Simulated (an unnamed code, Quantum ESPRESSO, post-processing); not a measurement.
# Mg(0001), 4 layers against a metal electrode, part 3 of 5

Aim: potential against charge for Mg(0001), 4 layers facing a metal electrode, and the capacitance that follows.

Quantum ESPRESSO 7.5; plane-wave DFT, PBE, GBRV ultrasoft pseudopotentials; geometry by the unnamed code with PAW datasets.

So far. Step 3 (Self-consistent run: charge -0.0268 e): Gauss's law asks for a slope of 180.95 q/A = -0.543 eV/Å in the gap; the run gives -0.541. Step 4 (Self-consistent run: charge -0.0134 e): The electrode's potential over the Fermi level goes from 1.649 to 2.696 eV, the far face's from 3.789 to 3.784 eV.

## (5) SCF with pw.x

Contents of q2.in:

```
&control
  prefix = 'q2'
  outdir = './out'
  pseudo_dir = './pseudo'
  calculation = 'scf'
  tprnfor = .true.
/
&system
  ibrav = 0
  nat = 4
  ntyp = 1
  ecutwfc = 40
  ecutrho = 200
  occupations = 'smearing'
  smearing = 'mv'
  degauss = 0.02
  assume_isolated = 'esm'
  esm_bc = 'bc3'
  tot_charge = 0.0
/
&electrons
  conv_thr = 1e-08
  mixing_beta = 0.4
  electron_maxstep = 120
  mixing_mode = 'local-TF'
  startingpot = 'file'
/
ATOMIC_SPECIES
  Mg  24.3050  mg_pbe_v1.4.uspp.F.UPF
CELL_PARAMETERS angstrom
  3.20999999997226 0.00000000000000 0.00000000000000
  1.60499999998613 2.77994154612402 0.00000000000000
  0.00000000000000 0.00000000000000 22.81956000000000
ATOMIC_POSITIONS crystal
  Mg  0.666666666667 0.666666666667 -0.106588783306
  Mg  0.000000000000 0.000000000000 0.007634277994
  Mg  0.666666666667 0.666666666667 0.122238698035
  Mg  0.000000000000 0.000000000000 0.238054946545
K_POINTS automatic
  12 12 1 0 0 0
```

Command:

```
$ cp -r out/q1.save out/q2.save
$ OMP_NUM_THREADS=1 mpirun -n 4 pw.x -nk 4 -in q2.in > q2.out
```

The program printed:

```text
[banner, memory and clock lines left out]
Program PWSCF v.7.5 starts
[...]
Message from routine setup:
[...]
number of electrons       =        40.00
     number of Kohn-Sham states=           24
     kinetic-energy cutoff     =      40.0000  Ry
     charge density cutoff     =     200.0000  Ry
[...]
number of k points=    19  Marzari-Vanderbilt smearing, width (Ry)=  0.0200
[...]
Dense  grid:    65781 G-vectors     FFT dimensions: (  27,  27, 200)
[...]
The initial density is read from file :
[...]
negative rho (up, down):  2.831E-05 0.000E+00
     Starting wfcs are   20 randomized atomic wfcs +    4 random wfcs
[...]
negative rho (up, down):  4.004E-05 0.000E+00
[...]
estimated scf accuracy    <       0.37150849 Ry
[...]
negative rho (up, down):  1.123E-04 0.000E+00
[...]
estimated scf accuracy    <       0.12309568 Ry
[...]
negative rho (up, down):  7.358E-08 0.000E+00
[...]
estimated scf accuracy    <       0.00559936 Ry
[...]
estimated scf accuracy    <       0.00055575 Ry
[...]
estimated scf accuracy    <       0.00036362 Ry
[...]
estimated scf accuracy    <       0.00026156 Ry
[...]
estimated scf accuracy    <       0.00072790 Ry
[...]
negative rho (up, down):  1.079E-08 0.000E+00
[...]
estimated scf accuracy    <       0.00013658 Ry
[...]
estimated scf accuracy    <       0.00004181 Ry
[...]
negative rho (up, down):  1.444E-08 0.000E+00
[...]
estimated scf accuracy    <       0.00002628 Ry
[...]
negative rho (up, down):  2.341E-06 0.000E+00
[...]
estimated scf accuracy    <       0.00002072 Ry
[...]
negative rho (up, down):  9.131E-06 0.000E+00
[...]
estimated scf accuracy    <       0.00000193 Ry
[...]
negative rho (up, down):  7.159E-06 0.000E+00
[...]
estimated scf accuracy    <       0.00000079 Ry
[...]
negative rho (up, down):  2.030E-05 0.000E+00
[...]
estimated scf accuracy    <       0.00000075 Ry
[...]
negative rho (up, down):  2.524E-05 0.000E+00
[...]
estimated scf accuracy    <       0.00000009 Ry
[...]
negative rho (up, down):  2.473E-05 0.000E+00
[...]
estimated scf accuracy    <       0.00000009 Ry
[...]
negative rho (up, down):  3.061E-05 0.000E+00
[...]
estimated scf accuracy    <       0.00000007 Ry
[...]
negative rho (up, down):  3.185E-05 0.000E+00
[...]
estimated scf accuracy    <       0.00000002 Ry
[...]
negative rho (up, down):  3.199E-05 0.000E+00
[...]
the Fermi energy is    -3.7778 ev
!    total energy              =    -501.24903688 Ry
     estimated scf accuracy    <          4.5E-09 Ry
     smearing contrib. (-TS)   =      -0.00102065 Ry
     internal energy E=F+TS    =    -501.24801623 Ry
[...]
one-electron contribution =  -20011.74841717 Ry
     hartree contribution      =    9983.20421400 Ry
     xc contribution           =     -67.39424056 Ry
     ewald contribution        =    9594.69042749 Ry
     convergence has been achieved in  19 iterations
[...]
Total force =     0.002560     Total SCF correction =     0.000351
[...]
```

Numbers from this step:

```
Fermi energy                                                   : -3.778 eV
vacuum line at the lower end of the cell, over the Fermi level : 3.781 eV
slope of the potential above                                   : 4.59e-4 eV/Å
vacuum line at the upper end of the cell, over the Fermi level : 3.778 eV
```

The run needed 19 iterations to bring the estimated error under 1e-08 Ry.

The electrode's potential over the Fermi level goes from 2.696 to 3.778 eV, the far face's from 3.784 to 3.781 eV.

## (6) Self-consistent run: charge 0.0134 e

q3.in is the input of step 5 with these lines changed:

```diff
@@ -1,3 +1,3 @@
 &control
-  prefix = 'q2'
+  prefix = 'q3'
   outdir = './out'
@@ -18,3 +18,3 @@
   esm_bc = 'bc3'
-  tot_charge = 0.0
+  tot_charge = 0.0134
 /
```

Command:

```
$ cp -r out/q2.save out/q3.save
$ OMP_NUM_THREADS=1 mpirun -n 4 pw.x -nk 4 -in q3.in > q3.out
```

The program printed:

```text
[banner, memory and clock lines left out]
Program PWSCF v.7.5 starts
[...]
Message from routine setup:
[...]
number of electrons       =        39.99
     number of Kohn-Sham states=           24
     kinetic-energy cutoff     =      40.0000  Ry
     charge density cutoff     =     200.0000  Ry
[...]
number of k points=    19  Marzari-Vanderbilt smearing, width (Ry)=  0.0200
[...]
Dense  grid:    65781 G-vectors     FFT dimensions: (  27,  27, 200)
[...]
The initial density is read from file :
[...]
negative rho (up, down):  3.198E-05 0.000E+00
     Starting wfcs are   20 randomized atomic wfcs +    4 random wfcs
[...]
negative rho (up, down):  4.617E-05 0.000E+00
[...]
estimated scf accuracy    <       0.36612049 Ry
[...]
negative rho (up, down):  1.515E-04 0.000E+00
[...]
estimated scf accuracy    <       0.12138865 Ry
[...]
negative rho (up, down):  6.546E-07 0.000E+00
[...]
estimated scf accuracy    <       0.00497528 Ry
[...]
negative rho (up, down):  7.044E-08 0.000E+00
[...]
estimated scf accuracy    <       0.00029254 Ry
[...]
estimated scf accuracy    <       0.00033073 Ry
[...]
estimated scf accuracy    <       0.00022758 Ry
[...]
estimated scf accuracy    <       0.00015664 Ry
[...]
negative rho (up, down):  7.313E-08 0.000E+00
[...]
estimated scf accuracy    <       0.00033738 Ry
[...]
negative rho (up, down):  1.029E-08 0.000E+00
[...]
estimated scf accuracy    <       0.00006254 Ry
[...]
negative rho (up, down):  1.637E-06 0.000E+00
[...]
estimated scf accuracy    <       0.00000722 Ry
[...]
negative rho (up, down):  1.706E-06 0.000E+00
[...]
estimated scf accuracy    <       0.00001145 Ry
[...]
negative rho (up, down):  1.568E-05 0.000E+00
[...]
estimated scf accuracy    <       0.00000666 Ry
[...]
negative rho (up, down):  2.074E-05 0.000E+00
[...]
estimated scf accuracy    <       0.00000106 Ry
[...]
negative rho (up, down):  1.934E-05 0.000E+00
[...]
estimated scf accuracy    <       0.00000079 Ry
[...]
negative rho (up, down):  3.318E-05 0.000E+00
[...]
estimated scf accuracy    <       0.00000062 Ry
[...]
negative rho (up, down):  3.160E-05 0.000E+00
[...]
estimated scf accuracy    <       0.00000010 Ry
[...]
negative rho (up, down):  3.084E-05 0.000E+00
[...]
estimated scf accuracy    <       0.00000002 Ry
[...]
negative rho (up, down):  3.136E-05 0.000E+00
[...]
estimated scf accuracy    <       0.00000003 Ry
[...]
negative rho (up, down):  3.367E-05 0.000E+00
[...]
estimated scf accuracy    <       0.00000002 Ry
[...]
negative rho (up, down):  3.520E-05 0.000E+00
[...]
the Fermi energy is    -4.8882 ev
!    total energy              =    -501.24467631 Ry
     estimated scf accuracy    <          1.9E-09 Ry
     smearing contrib. (-TS)   =      -0.00105416 Ry
     internal energy E=F+TS    =    -501.24362215 Ry
[...]
one-electron contribution =  -20008.48587549 Ry
     hartree contribution      =    9979.94158104 Ry
     xc contribution           =     -67.38975519 Ry
     ewald contribution        =    9594.69042749 Ry
     convergence has been achieved in  20 iterations
[...]
Total force =     0.002484     Total SCF correction =     0.000201
[...]
```

Numbers from this step:

- Fermi energy: -4.888 eV
- vacuum line at the lower end of the cell, over the Fermi level: 3.782 eV
- slope of the potential above: 0.2716 eV/Å
- vacuum line at the upper end of the cell, over the Fermi level: 4.888 eV

The electrode's potential over the Fermi level goes from 3.778 to 4.888 eV, the far face's from 3.781 to 3.782 eV.

## (7) Self-consistent run: charge 0.0268 e

q4.in is the input of step 6 with these lines changed:

```diff
@@ -1,3 +1,3 @@
 &control
-  prefix = 'q3'
+  prefix = 'q4'
   outdir = './out'
@@ -18,3 +18,3 @@
   esm_bc = 'bc3'
-  tot_charge = 0.0134
+  tot_charge = 0.0268
 /
```

Command:

```
$ cp -r out/q3.save out/q4.save
$ OMP_NUM_THREADS=1 mpirun -n 4 pw.x -nk 4 -in q4.in > q4.out
```

The program printed:

```text
[banner, memory and clock lines left out]
Program PWSCF v.7.5 starts
[...]
Message from routine setup:
[...]
number of electrons       =        39.97
     number of Kohn-Sham states=           24
     kinetic-energy cutoff     =      40.0000  Ry
     charge density cutoff     =     200.0000  Ry
[...]
number of k points=    19  Marzari-Vanderbilt smearing, width (Ry)=  0.0200
[...]
Dense  grid:    65781 G-vectors     FFT dimensions: (  27,  27, 200)
[...]
The initial density is read from file :
[...]
negative rho (up, down):  3.519E-05 0.000E+00
     Starting wfcs are   20 randomized atomic wfcs +    4 random wfcs
[...]
negative rho (up, down):  4.255E-05 0.000E+00
[...]
estimated scf accuracy    <       0.35959498 Ry
[...]
negative rho (up, down):  1.229E-04 0.000E+00
[...]
estimated scf accuracy    <       0.11911879 Ry
[...]
negative rho (up, down):  1.409E-07 0.000E+00
[...]
estimated scf accuracy    <       0.00511462 Ry
[...]
negative rho (up, down):  1.081E-08 0.000E+00
[...]
estimated scf accuracy    <       0.00040063 Ry
[...]
estimated scf accuracy    <       0.00024344 Ry
[...]
estimated scf accuracy    <       0.00023808 Ry
[...]
negative rho (up, down):  1.643E-07 0.000E+00
[...]
estimated scf accuracy    <       0.00016991 Ry
[...]
negative rho (up, down):  5.890E-07 0.000E+00
[...]
estimated scf accuracy    <       0.00027871 Ry
[...]
negative rho (up, down):  1.586E-08 0.000E+00
[...]
estimated scf accuracy    <       0.00005863 Ry
[...]
negative rho (up, down):  2.621E-06 0.000E+00
[...]
estimated scf accuracy    <       0.00000411 Ry
[...]
negative rho (up, down):  2.996E-06 0.000E+00
[...]
estimated scf accuracy    <       0.00001546 Ry
[...]
negative rho (up, down):  1.830E-05 0.000E+00
[...]
estimated scf accuracy    <       0.00001075 Ry
[...]
negative rho (up, down):  1.986E-05 0.000E+00
[...]
estimated scf accuracy    <       0.00000133 Ry
[...]
negative rho (up, down):  2.232E-05 0.000E+00
[...]
estimated scf accuracy    <       0.00000060 Ry
[...]
negative rho (up, down):  2.998E-05 0.000E+00
[...]
estimated scf accuracy    <       0.00000009 Ry
[...]
negative rho (up, down):  3.798E-05 0.000E+00
[...]
the Fermi energy is    -6.0215 ev
!    total energy              =    -501.23925614 Ry
     estimated scf accuracy    <          8.2E-09 Ry
     smearing contrib. (-TS)   =      -0.00107892 Ry
     internal energy E=F+TS    =    -501.23817723 Ry
[...]
one-electron contribution =  -20005.14989179 Ry
     hartree contribution      =    9976.60638771 Ry
     xc contribution           =     -67.38510064 Ry
     ewald contribution        =    9594.69042749 Ry
     convergence has been achieved in  16 iterations
[...]
Total force =     0.002630     Total SCF correction =     0.000311
[...]
```

This step gave:

| Item | Value |
| --- | --- |
| Fermi energy | -6.021 eV |
| vacuum line at the lower end of the cell, over the Fermi level | 3.780 eV |
| slope of the potential above | 0.5429 eV/Å |
| vacuum line at the upper end of the cell, over the Fermi level | 6.021 eV |

The electrode's potential over the Fermi level goes from 4.888 to 6.021 eV, the far face's from 3.782 to 3.780 eV.

## (8) SCF with pw.x: charge 0.0535 e

q5.in is the input of step 7 with these lines changed:

```diff
@@ -1,3 +1,3 @@
 &control
-  prefix = 'q4'
+  prefix = 'q5'
   outdir = './out'
@@ -18,3 +18,3 @@
   esm_bc = 'bc3'
-  tot_charge = 0.0268
+  tot_charge = 0.0535
 /
```

Command:

```
$ cp -r out/q4.save out/q5.save
$ OMP_NUM_THREADS=1 mpirun -n 4 pw.x -nk 4 -in q5.in > q5.out
```

The program printed:

```text
[banner, memory and clock lines left out]
Program PWSCF v.7.5 starts
[...]
Message from routine setup:
[...]
number of electrons       =        39.95
     number of Kohn-Sham states=           24
     kinetic-energy cutoff     =      40.0000  Ry
     charge density cutoff     =     200.0000  Ry
[...]
number of k points=    19  Marzari-Vanderbilt smearing, width (Ry)=  0.0200
[...]
Dense  grid:    65781 G-vectors     FFT dimensions: (  27,  27, 200)
[...]
The initial density is read from file :
[...]
negative rho (up, down):  3.795E-05 0.000E+00
     Starting wfcs are   20 randomized atomic wfcs +    4 random wfcs
[...]
negative rho (up, down):  2.714E-04 0.000E+00
[...]
estimated scf accuracy    <       1.30125149 Ry
[...]
negative rho (up, down):  7.667E-04 0.000E+00
[...]
estimated scf accuracy    <       0.46587262 Ry
[...]
negative rho (up, down):  2.490E-06 0.000E+00
[...]
estimated scf accuracy    <       0.01822289 Ry
[...]
negative rho (up, down):  3.612E-08 0.000E+00
[...]
estimated scf accuracy    <       0.01338905 Ry
[...]
estimated scf accuracy    <       0.00203686 Ry
[...]
estimated scf accuracy    <       0.00190326 Ry
[...]
negative rho (up, down):  5.697E-05 0.000E+00
[...]
estimated scf accuracy    <       0.00038775 Ry
[...]
negative rho (up, down):  2.656E-07 0.000E+00
[...]
estimated scf accuracy    <       0.00086291 Ry
[...]
negative rho (up, down):  5.916E-07 0.000E+00
[...]
estimated scf accuracy    <       0.00038677 Ry
[...]
estimated scf accuracy    <       0.00006572 Ry
[...]
estimated scf accuracy    <       0.00009060 Ry
[...]
negative rho (up, down):  8.012E-06 0.000E+00
[...]
estimated scf accuracy    <       0.00011031 Ry
[...]
negative rho (up, down):  6.905E-06 0.000E+00
[...]
estimated scf accuracy    <       0.00000305 Ry
[...]
negative rho (up, down):  8.672E-06 0.000E+00
[...]
estimated scf accuracy    <       0.00000193 Ry
[...]
negative rho (up, down):  2.024E-05 0.000E+00
[...]
estimated scf accuracy    <       0.00000083 Ry
[...]
negative rho (up, down):  2.607E-05 0.000E+00
[...]
estimated scf accuracy    <       0.00000026 Ry
[...]
negative rho (up, down):  4.034E-05 0.000E+00
[...]
estimated scf accuracy    <       0.00000006 Ry
[...]
negative rho (up, down):  3.471E-05 0.000E+00
[...]
estimated scf accuracy    <       0.00000006 Ry
[...]
negative rho (up, down):  4.251E-05 0.000E+00
[...]
the Fermi energy is    -8.3338 ev
!    total energy              =    -501.22514010 Ry
     estimated scf accuracy    <          8.6E-09 Ry
     smearing contrib. (-TS)   =      -0.00110364 Ry
     internal energy E=F+TS    =    -501.22403646 Ry
[...]
one-electron contribution =  -19998.34521986 Ry
     hartree contribution      =    9969.80629410 Ry
     xc contribution           =     -67.37553819 Ry
     ewald contribution        =    9594.69042749 Ry
     convergence has been achieved in  19 iterations
[...]
Total force =     0.002792     Total SCF correction =     0.000094
[...]
```

This step gave:

| Property | Result |
| --- | --- |
| Fermi energy | -8.334 eV |
| vacuum line at the lower end of the cell, over the Fermi level | 3.779 eV |
| slope of the potential above | 1.083 eV/Å |
| vacuum line at the upper end of the cell, over the Fermi level | 8.332 eV |

The electrode's potential over the Fermi level goes from 6.021 to 8.332 eV, the far face's from 3.780 to 3.779 eV.

Gauss's law asks for a slope of 180.95 q/A = 1.085 eV/Å in the gap; the run gives 1.083.

Each curve counts from the Fermi level of its own run.

The potential energy (potential at -0.0268 e) oscillates, so the rows of the table below give means over windows of 2.63 Å about each position, cut where the curve ends. Its maxima inside the range that stand out by 2 % of the span (Å: eV): -1.1: 0.980, 1.5: 1.04, 4.1: 1.10, 7.9: 3.31. Its minima: -2.4: -10.9, 0.2: -10.7, 2.7: -10.8, 5.5: -10.9.

The runs together. The potential energy by z; means over each step:

```csv
z (Å),potential at -0.0268 e (eV),potential at -0.0134 e (eV),potential at 0 e (eV),potential at 0.0134 e (eV),potential at 0.0268 e (eV),potential at 0.0535 e (eV)
-10.10,3.79,3.78,3.78,3.78,3.78,3.78
-7.47,3.79,3.78,3.78,3.78,3.78,3.78
-4.84,3.24,3.24,3.24,3.24,3.24,3.23
-2.21,-3.76,-3.76,-3.76,-3.76,-3.76,-3.76
0.42,-3.68,-3.68,-3.68,-3.68,-3.68,-3.68
3.05,-3.66,-3.66,-3.67,-3.67,-3.67,-3.67
5.68,-3.56,-3.56,-3.56,-3.57,-3.57,-3.56
8.31,3.05,3.31,3.58,3.88,4.19,4.87
10.94,2.16,2.95,3.78,4.63,5.51,7.31
```

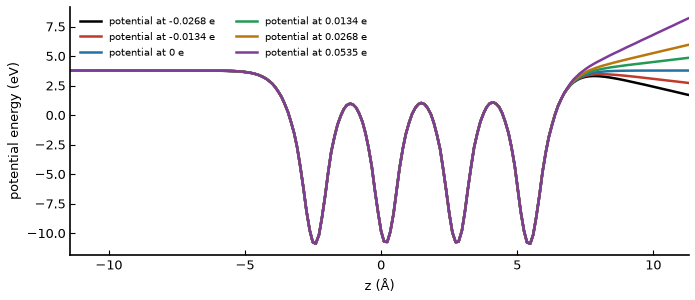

Potential energy, plotted against z.

## (9) Potential against charge, and the capacitance

Numbers from this step:

```
mean capacitance (straight-line fit) : 2.154 μF/cm²
effective gap ε₀/C                   : 4.110 Å
```

The electrode's potential less the Fermi level by charge of the slab:

| charge of the slab (1e13 e/cm²) | electrode's potential less the Fermi level (eV) |
| --- | --- |
| -3.00 | 1.65 |
| -1.50 | 2.70 |
| 0.00 | 3.78 |
| 1.50 | 4.89 |
| 3.00 | 6.02 |
| 6.00 | 8.33 |

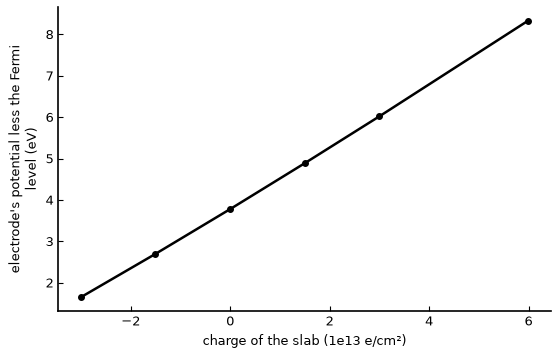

Electrode's potential less the Fermi level, plotted against charge of the slab.

The differential capacitance by charge of the slab:

```csv
charge of the slab (1e13 e/cm²),differential capacitance (μF/cm²)
-2.25,2.30
-0.75,2.22
0.75,2.17
2.25,2.12
4.50,2.07
```

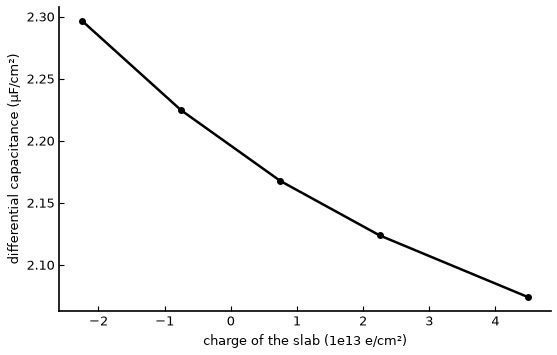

Differential capacitance against charge of the slab.

[end of part 3 of 5]

[Logs are printed without paths, hosts, clocks, repeated set-up lines and the standing remarks that a program may print on its own settings, such as how far it seeks lower states.]

[Hosts, paths, dates, database ids (printed as entryN), source tags and the programs' standing remarks are cut or masked in the printed files.]

[Maps of the electrostatic potential energy from the unnamed code leave out the sawtooth potential of an applied field or a dipole correction, so their vacuum need not be flat; planar profiles and work functions include it.]
